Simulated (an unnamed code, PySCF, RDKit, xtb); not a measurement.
# AlSi2H3Cl2: a search for the lowest isomer

Given the formula AlSi2H3Cl2 and nothing else, which arrangement of the atoms is the most stable in the gas at 298.15 K, and what are its properties?

The funnel: GFN2-xTB relaxations, single points with a density functional, relaxations at B3LYP-D3(BJ)/def2-SVP, harmonic vibrations, and a last energy at a higher level. All values are calculated.

7 further runs of the same task are left out: 7 set aside as unsound or not needed.

## (1) Candidates

A program enumerates the bonding patterns with one Lewis structure each (two rings at most, one unusual centre or charged pair), with their diastereomers. O–O, O–halogen and N–halogen bonds and N–N–N chains are not drawn. That gives 61 candidates.

c034 [SiH][AlH][SiH](Cl)Cl; c042 [SiH][Si@H](Cl)[AlH][Cl] (triplet); c048 [AlH2][Si][SiH](Cl)Cl (triplet); c051 [SiH][Al]([Cl])[SiH2]Cl (triplet); c054 [SiH][SiH2][Al]([Cl])[Cl] (triplet); c059 Cl[Si]1(Cl)[AlH2-][SiH+]1; c065 [AlH2][Si]([SiH])(Cl)Cl; c086 Cl[Si]1(Cl)[AlH][SiH2]1; c098 [SiH3][Al]([Cl])[Si]Cl; c115 [AlH2][Si@H](Cl)[Si]Cl; c141 [SiH3][Si][Al]([Cl])[Cl] (triplet); c154 [Al][Si]([SiH3])(Cl)Cl; c157 Cl[Si@@H]1[AlH][Si@@H]1Cl; c217 Cl[Si][AlH][SiH2]Cl; c229 [Cl][Al-]1([Cl])[SiH+][SiH2]1; c237 [Cl][Al]1[SiH2][Si@@H]1Cl; c255 [AlH2][Si]([SiH])(Cl)Cl (triplet); c276 [Al][Si@H](Cl)[SiH2]Cl; c290 [Al][SiH2][SiH](Cl)Cl (triplet); c301 [Cl][AlH][Si][SiH2]Cl; c351 [AlH2]/[Si](Cl)=[SiH]/Cl; c357 [Cl][Al@@H-]1[SiH2][Si+]1Cl; c363 [AlH3-][Si+]=[Si](Cl)Cl; c371 [SiH][AlH][SiH](Cl)Cl (triplet); c372 [Cl][AlH2-]/[Si+]=[SiH]/Cl; c413 [Al][Si@H](Cl)[SiH2]Cl (triplet); c459 [AlH2][Si@H](Cl)[Si]Cl (triplet); c475 [SiH2]=[Si](Cl)[AlH][Cl]; c478 [AlH2][Si][SiH](Cl)Cl; c500 Cl[Si@H]1[AlH][Si@@H]1Cl; c513 [SiH][Si@H](Cl)[AlH][Cl]; c544 [Al][Si]([SiH3])(Cl)Cl (triplet); c557 [Cl][Al@@H-]1[SiH+][Si@@H]1Cl; c563 Cl[Si][AlH][SiH2]Cl (triplet); c614 [SiH3][Al+][Si-](Cl)Cl; c629 [SiH][SiH2][Al]([Cl])[Cl]; c640 [AlH+][SiH-][SiH](Cl)Cl; c674 [SiH][Al]([Cl])[SiH2]Cl; c685 [Cl][AlH][SiH2][Si]Cl (triplet); c713 [SiH2]=[Si@H-](Cl)[Al+][Cl]; and 21 more.

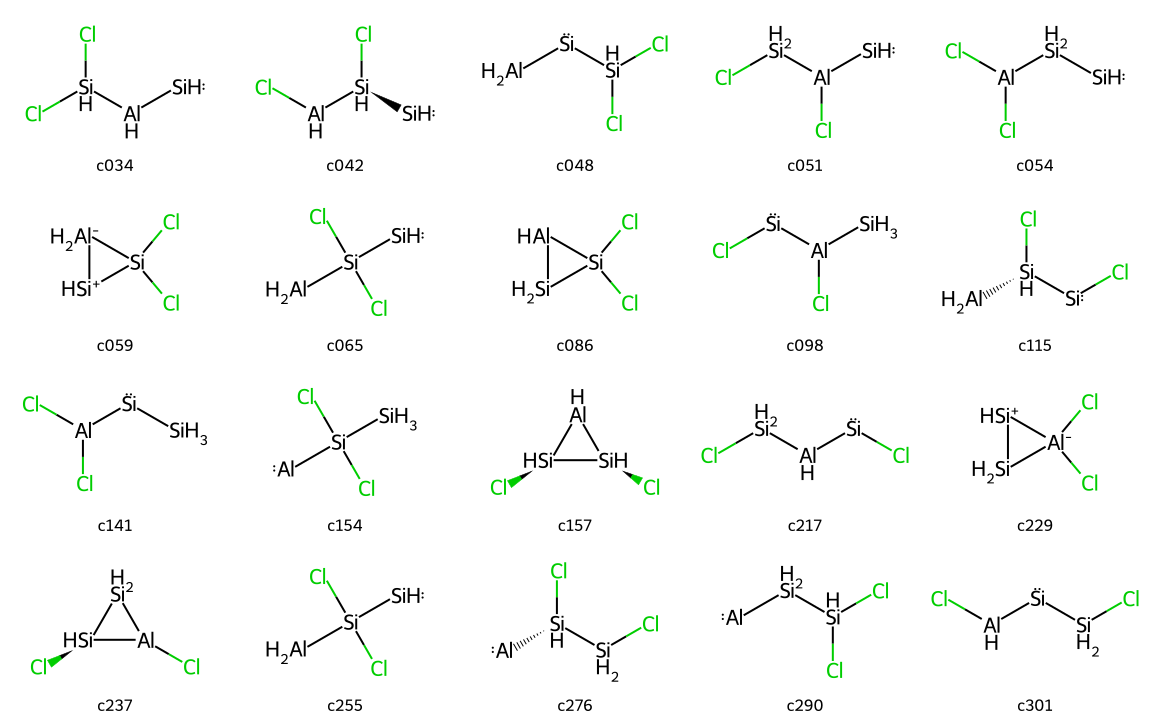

Structural formulas of the candidates (the first 20).

Candidates are built by distance geometry, with a force field where one applies, in up to four conformers (letters a to d). 6 starts with atoms placed at random are added, to find patterns that the rules miss.

## (2) Cheap relaxation of all starts

All 114 starts are relaxed the same way. One of them, c640a (enumerated, embedded by distance geometry and UFF), in full:

start.xyz reads:

```xyz
8
c640a
Al    -0.294371    -0.337365     1.244707
Cl     0.623807     2.672985    -1.619561
Cl     1.021832    -0.524424    -2.786880
Si     1.851910     0.189872     0.566233
Si     1.824997     1.004458    -1.528403
H     -1.766525    -0.695732     1.693565
H      2.405658     1.269283     1.440141
H      3.197711     1.324303    -1.958067
```

Run with:

```bash
xtb start.xyz --gfn 2 --opt
```

Log, cut to the lines that bear on the results:

```text
* xtb version 6.7.1
[...]
          :  # basis functions                  53          :
[...]
          :  # electrons                        28          :
[...]
          :  Hamiltonian                  GFN2-xTB          :
[...]
          :  net charge                          0          :
          :  unpaired electrons                  0          :
[...]
   *** convergence criteria satisfied after 21 iterations ***
[...]
   *** GEOMETRY OPTIMIZATION CONVERGED AFTER 60 ITERATIONS ***
[...]
   *** convergence criteria satisfied after 3 iterations ***
[...]
         ::                     SUMMARY                     ::
         :::::::::::::::::::::::::::::::::::::::::::::::::::::
         :: total energy             -15.228362165071 Eh    ::
         :: gradient norm              0.000438264491 Eh/a0 ::
         :: HOMO-LUMO gap              1.579426073502 eV    ::
         ::.................................................::
         :: SCC energy               -15.277796920130 Eh    ::
         :: -> isotropic ES            0.047844631345 Eh    ::
         :: -> anisotropic ES         -0.008974201345 Eh    ::
         :: -> anisotropic XC         -0.011662897643 Eh    ::
         :: -> dispersion             -0.008061116525 Eh    ::
         :: repulsion energy           0.049434755059 Eh    ::
         :: add. restraining           0.000000000000 Eh    ::
         :: total charge              -0.000000000000 e     ::
         :::::::::::::::::::::::::::::::::::::::::::::::::::::
[...]
        14        2.0000           -0.3424079              -9.3174 (HOMO)
        15                         -0.2843650              -7.7380 (LUMO)
[...]
          | TOTAL ENERGY              -15.228362165071 Eh   |
          | GRADIENT NORM               0.000438264491 Eh/α |
          | HOMO-LUMO GAP               1.579426073502 eV   |
           -------------------------------------------------
[...]
```

## (3) Distinct minima at GFN2-xTB

114 of the 114 relaxations converged; 18 ended on a minimum already found. 96 distinct structures remain, the lowest 22 here:

```
label  start                   SMILES after     spin  energy (kcal/mol)           note
c301a  drawn    [SiH2][Si][AlH]([Cl])[Cl] ‡  singlet                0.0  bonds changed
c729a  drawn    [SiH2][Si][AlH]([Cl])[Cl] ‡  singlet                0.1               
c475b  drawn    [SiH2][Si][AlH]([Cl])[Cl] ‡  singlet                0.4  bonds changed
c301b  drawn    [SiH2][Si][AlH]([Cl])[Cl] ‡  singlet                0.5  bonds changed
c276b  drawn  [Cl][Al]1([Cl])[SiH][SiH2]1 ‡  singlet                0.6  bonds changed
c806a  drawn  [Cl][Al]1([Cl])[SiH][SiH2]1 ‡  singlet                1.1  bonds changed
c814a  drawn  [Cl][Al]1([Cl])[SiH][SiH2]1 ‡  singlet                1.3  bonds changed
c154a  drawn       [SiH3][Si][Al]([Cl])[Cl]  singlet                2.8  bonds changed
c945b  drawn       [SiH3][Si][Al]([Cl])[Cl]  singlet                2.8               
c717a  drawn       [SiH3][Si][Al]([Cl])[Cl]  singlet                2.8  bonds changed
c945a  drawn       [SiH3][Si][Al]([Cl])[Cl]  singlet                3.0               
c500a  drawn    [SiH][SiH][AlH]([Cl])[Cl] ‡  singlet                4.4  bonds changed
c513a  drawn    [SiH][SiH][AlH]([Cl])[Cl] ‡  singlet                4.9  bonds changed
c513b  drawn    [SiH][SiH][AlH]([Cl])[Cl] ‡  singlet                5.0  bonds changed
c951a  drawn    [Cl][AlH]1[SiH][SiH][Cl]1 ‡  singlet                6.2  bonds changed
c748a  drawn  [Cl][AlH]1([Cl])[Si][SiH2]1 ‡  singlet                6.6  bonds changed
c816a  drawn    [Cl][AlH]1[SiH][SiH][Cl]1 ‡  singlet                6.6  bonds changed
c229a  drawn  [Cl][Al]1([Cl])[SiH][SiH2]1 ‡  singlet                6.9               
c065a  drawn    [SiH][Si]1[Cl][AlH2]1[Cl] ‡  singlet                8.4  bonds changed
c475a  drawn    [Cl][AlH]1[SiH2][Si]1[Cl] ‡  singlet               10.4  bonds changed
c755a  drawn    [SiH2][Si][AlH]([Cl])[Cl] ‡  triplet               11.3  bonds changed
c761a  drawn   [Cl].[Cl][AlH]1[SiH][SiH]1 ‡  singlet               11.6  loosely bound
```

‡ marks the bonded skeleton alone, with all bonds drawn single: no Lewis structure was assigned that passes a check against the bond lengths.

GFN2-xTB has no spin polarisation, so it can't rank spin states and is rough for open shells.

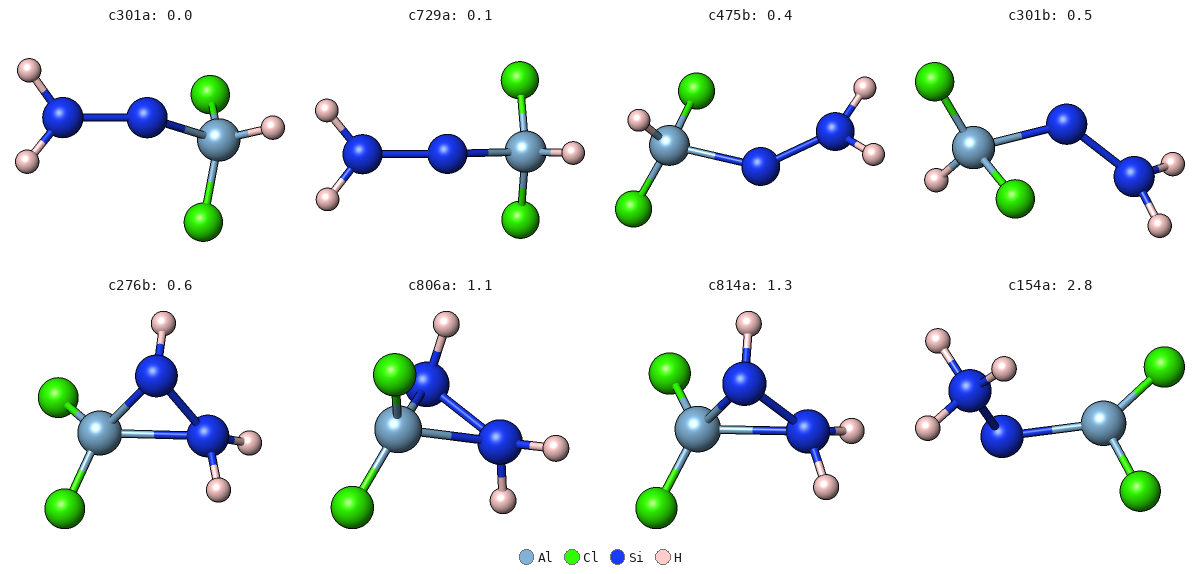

The 8 lowest minima that did not fall apart, with their GFN2-xTB energies in kcal/mol.

## (4) Screening with a density functional

A choice of the minima (the low ones first, few conformers of a pattern, up to a cap) and the lowest that fell apart get a single point at r2SCAN-D4/def2-SVP on the tight-binding geometry, and one at HF/STO-3G for comparison. The lowest singlets are also tried as triplets at the same geometry (label ending in t). Within 40 kcal/mol but not screened, among others: c475b, c301b, c814a, c717a, c945a, c513b, c229a, c899a, c805a, c478b and 56 more. The first, c301a:

input.yaml reads:

```yaml
crystal:
  periodic: [false, false, false]
  atoms:
    - {symbol: Al, position_ang: [3.568430, 0.988303, -0.497108]}
    - {symbol: Cl, position_ang: [4.704992, 0.403008, 1.127171]}
    - {symbol: Cl, position_ang: [3.540719, -0.226973, -2.152189]}
    - {symbol: Si, position_ang: [1.360784, 1.002010, 0.670988]}
    - {symbol: Si, position_ang: [-0.243423, 0.090322, 1.899638]}
    - {symbol: H, position_ang: [3.813568, 2.474885, -0.871023]}
    - {symbol: H, position_ang: [-0.287656, -0.326350, 3.313152]}
    - {symbol: H, position_ang: [-1.660282, -0.099581, 1.535785]}
basis:
  gaussian:
    orbitals: def2-SVP
magnetization:
  spin_polarized: false
hamiltonian:
  xc: {name: r2SCAN}
  dispersion: d4
scf:
  lower_state_search: off
output: {orbitals: {seedname: orbitals}}
```

Run with:

```bash
dft run input.yaml --threads 2 --pin off --max-ram 4350MiB --events-out events.jsonl --progress --plain --runs-dir runs
```

Log, cut to the lines that bear on the results:

```text
Warning: RAYON_NUM_THREADS=2 ignored (pool sized by the plan → 2); use --threads N
Functional definition: r2SCAN
  name "r2SCAN"
[...]
1149 factors; their error is unknown
[...]
mean field -47428.30549509 eV, -1742.9580788843 hartree, gradient 7.9e-6 eV, S^2 0.000000; 0 other end points of the search recorded, 0 dependent functions left out
reference -47428.30550720 eV, -1742.9580793294 hartree; 39, 39 occupied and 66, 66 virtual orbitals, 1149 factors
Total energy: -47428.37326132 eV, -1742.9605692476 hartree
Checks for a lower state left out: stability, starts, cluster_reference, orbital_swaps, neighbouring_geometries, increment
```

Wall time 2.1 s (2 threads of Intel Xeon Platinum 8259CL at 2.50GHz (Skylake/Cascade Lake), shared host); peak memory 0.15 GiB.

Relative energies in kcal/mol, each column from its lowest structure that stays in one piece:

| label | SMILES | spin | GFN2-xTB | HF/STO-3G | r2SCAN-D4/def2-SVP |
| --- | --- | --- | --- | --- | --- |
| c276b | [Cl][Al]1([Cl])[SiH][SiH2]1 ‡ | singlet | 0.6 | 21.3 | 0.0 |
| c806a | [Cl][Al]1([Cl])[SiH][SiH2]1 ‡ | singlet | 1.1 | 25.1 | 3.1 |
| c945b | [SiH3][Si][Al]([Cl])[Cl] | singlet | 2.8 | 2.0 | 8.4 |
| c154a | [SiH3][Si][Al]([Cl])[Cl] | singlet | 2.8 | 0.0 | 8.4 |
| c945bt | [SiH3][Si][Al]([Cl])[Cl] | triplet | – | – | 18.4 |
| c475a | [Cl][AlH]1[SiH2][Si]1[Cl] ‡ | singlet | 10.4 | 43.2 | 20.2 |
| c086a | [Cl][AlH]1[SiH2][Si]1[Cl] ‡ | singlet | 11.9 | 45.4 | 21.4 |
| c748a | [Cl][AlH]1([Cl])[Si][SiH2]1 ‡ | singlet | 6.6 | 36.8 | 26.1 |
| c816a | [Cl][AlH]1[SiH][SiH][Cl]1 ‡ | singlet | 6.6 | 67.8 | 27.4 |
| c951a | [Cl][AlH]1[SiH][SiH][Cl]1 ‡ | singlet | 6.2 | 67.1 | 28.7 |
| c276bt | [Cl][Al]1([Cl])[SiH][SiH2]1 ‡ | triplet | – | – | 33.9 |
| c500a | [SiH][SiH][AlH]([Cl])[Cl] ‡ | singlet | 4.4 | 33.7 | 37.4 |
| c301a | [SiH2][Si][AlH]([Cl])[Cl] ‡ | singlet | 0.0 | 59.7 | 39.6 |
| c729a | [SiH2][Si][AlH]([Cl])[Cl] ‡ | singlet | 0.1 | 59.5 | 40.7 |
| c755a | [SiH2][Si][AlH]([Cl])[Cl] ‡ | triplet | 11.3 | 43.0 | 42.3 |
| c513a | [SiH][SiH][AlH]([Cl])[Cl] ‡ | singlet | 4.9 | 38.6 | 44.3 |
| c761a | [Cl].[Cl][AlH]1[SiH][SiH]1 ‡ | singlet | 11.6 | 79.2 | 44.7 |
| c900 | [ClH].[Cl][AlH]1[Si][SiH]1 ‡ | singlet | 60.1 | 162.7 | 63.7 |
| c065a | [SiH][Si]1[Cl][AlH2]1[Cl] ‡ | singlet | 8.4 | 117.9 | 81.4 |

‡ marks the bonded skeleton alone, with all bonds drawn single: no Lewis structure was assigned that passes a check against the bond lengths.

Measured from c276b, GFN2-xTB misplaces c065a by 74 kcal/mol against r2SCAN-D4/def2-SVP, so minima dropped on its energies alone could hide the lowest isomer.

## (5) Patterns that tight binding lost

Some ordinary bonding patterns rearranged or fell apart under GFN2-xTB. Their starts are relaxed at r2SCAN-D4/def2-SVP instead (label ending in r). The first, c086ar:

input.yaml reads:

```yaml
crystal:
  periodic: [false, false, false]
  atoms:
    - {symbol: Al, position_ang: [-0.352053, -0.405881, -1.593701]}
    - {symbol: Cl, position_ang: [0.767959, 3.045142, -0.279135]}
    - {symbol: Cl, position_ang: [-2.301269, 1.659597, 0.962946]}
    - {symbol: Si, position_ang: [-0.488519, 1.359194, -0.038302]}
    - {symbol: Si, position_ang: [0.606168, -0.496298, 0.538096]}
    - {symbol: H, position_ang: [-0.665296, -1.005738, -3.020548]}
    - {symbol: H, position_ang: [-0.138685, -1.353535, 1.462520]}
    - {symbol: H, position_ang: [2.079428, -0.415490, 0.572059]}
basis:
  gaussian: {orbitals: def2-SVP}
hamiltonian: {xc: {name: r2SCAN}, dispersion: d4}
scf: {lower_state_search: "off"}
relax: {f_tol: 0.01}
output: {orbitals: {seedname: orbitals}}
```

Run with:

```bash
dft run input.yaml --threads 2 --pin off --max-ram 4350MiB --events-out events.jsonl --progress --plain --runs-dir runs
```

Log, cut to the lines that bear on the results:

```text
Warning: RAYON_NUM_THREADS=2 ignored (pool sized by the plan → 2); use --threads N
[...]
Functional definition: r2SCAN
  name "r2SCAN"
[...]
1149 factors; their error is unknown
[...]
mean field -47428.58956636 eV, -1742.9685183110 hartree, gradient 8.3e-6 eV, S^2 0.000000; 0 other end points of the search recorded, 0 dependent functions left out
[...]
reference -47428.58957731 eV, -1742.9685187135 hartree; 39, 39 occupied and 66, 66 virtual orbitals, 1149 factors
[...]
Atom 4 at     0.653376    -0.538543     0.617192 Å, force     0.001911     0.004628    -0.005676 eV/Å
Atom 5 at    -0.315082    -0.470292    -3.190936 Å, force     0.000185    -0.001870    -0.003317 eV/Å
Atom 6 at     0.024869    -1.780444     1.175755 Å, force    -0.004167    -0.004204     0.001222 eV/Å
Atom 7 at     2.043757    -0.367505     1.154179 Å, force     0.004370    -0.002808     0.002876 eV/Å
Dipole moment:     0.088547    -0.280528    -0.103892 e Å
Checks for a lower state left out: stability, starts, cluster_reference, orbital_swaps, neighbouring_geometries, increment
```

Run time: 57 s. Hardware: 2 threads of Intel Xeon Platinum 8259CL at 2.50GHz (Skylake/Cascade Lake), shared host; peak memory 0.17 GiB.

Energies at r2SCAN-D4/def2-SVP after that relaxation, from the lowest structure of the screen (which was not relaxed at this level):

| label | SMILES | spin | energy (kcal/mol) |
| --- | --- | --- | --- |
| c086ar | [Cl][Si]12[SiH2][AlH]1[Cl]2 ‡ | singlet | 18.4 |
| c157ar | [Cl][SiH]1[AlH]2[Cl][SiH]21 ‡ | singlet | 18.6 |
| c351ar | [Cl][Si]1[AlH2][SiH]1[Cl] ‡ | singlet | 29.1 |
| c475ar | [SiH2]=[Si](Cl)[AlH][Cl] | singlet | 11.5 |

‡ marks the bonded skeleton alone, with all bonds drawn single: no Lewis structure was assigned that passes a check against the bond lengths.

(Continued in part 2 of 3.)
